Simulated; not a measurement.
# A thicker film of Ga2O3 (0001) from four thinner ones

In a field along its normal an insulating film takes a dipole p. Written as a length, p/(ε₀AE), it should grow by 1 − 1/ε for each ångström added.

How it was computed: unnamed code, plane waves with PAW datasets (the program's set soft_2), PBEsol; corundum films relaxed at a bulk in-plane lattice constant near the measured one, then held in weak fields of both signs with a dipole correction (A is the cell's area, E the outer field).

```tsv
run	distance between the outer atoms (Å)	p/(ε₀AE) (Å)
3 units	4.521	5.317
4 units	6.880	7.144
5 units	9.173	8.898
6 units	11.408	10.620
8 units	15.906	?
```

Q: Estimate the withheld value from the rows shown.

A least-squares line through the 4 rows shown has slope 0.7695 and intercept 1.8422; no row lies more than 0.008 Å off it. That slope means ε = 1/(1 − 0.7695) = 4.34. At 15.906 it gives 0.7695 × 15.906 + 1.8422 = 14.082 Å, beyond the rows fitted. Rounding and scatter of the rows alone allow about ±0.018 Å there.

The run itself gives 14.082 Å: a miss of 0.000 Å, or 0.0 % of the value. The length is met to within 1 %, though ε is more sensitive than the length: the two thickest films give ε = 4.34.

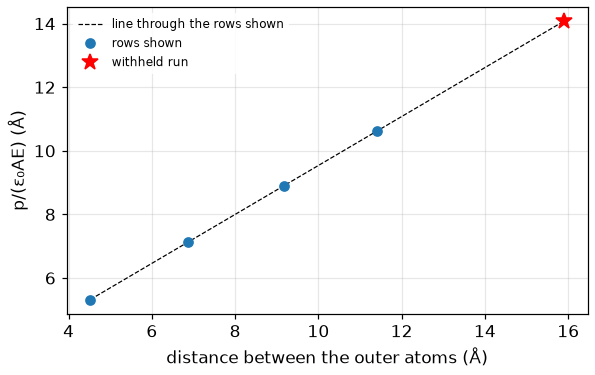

The fit and the withheld run.

**Limits.** This is the electronic response alone. A unit is one step of the cut along the normal (a plane, a pair of planes or a cell), and the layers relax along it, away from their bulk spacing where the functional's lattice constant differs from the one held.

Wall times in the study that this comes from, which may hold more runs than are used here (PBEsol, Ga2O3, k-mesh 6×6×1, cutoff 420 eV), all on 16 threads of Arm Neoverse V1, shared host:

| run | atoms | runs | wall time |
| --- | --- | --- | --- |
| relaxation of atoms | 15 | 3 | 24 s each |
| SCF | 15 | 3 | 4.6 to 5.4 s each |
| relaxation of atoms | 20 | 1 | 43 s |
| SCF | 20 | 3 | 7.1 to 8.4 s each |
| relaxation of atoms | 25 | 3 | 45 to 66 s each |
| SCF | 25 | 3 | 11 to 13 s each |
| relaxation of atoms | 30 | 3 | 63 to 99 s each |
| SCF | 30 | 3 | 15 to 18 s each |
| relaxation of atoms | 40 | 1 | 3.1 min |
| SCF and DOS | 40 | 1 | 30 s |
| SCF | 40 | 2 | 33 s each |

[Logs are printed without paths, hosts, clocks, repeated set-up lines and the standing remarks that a program may print on its own settings, such as how far it seeks lower states.]
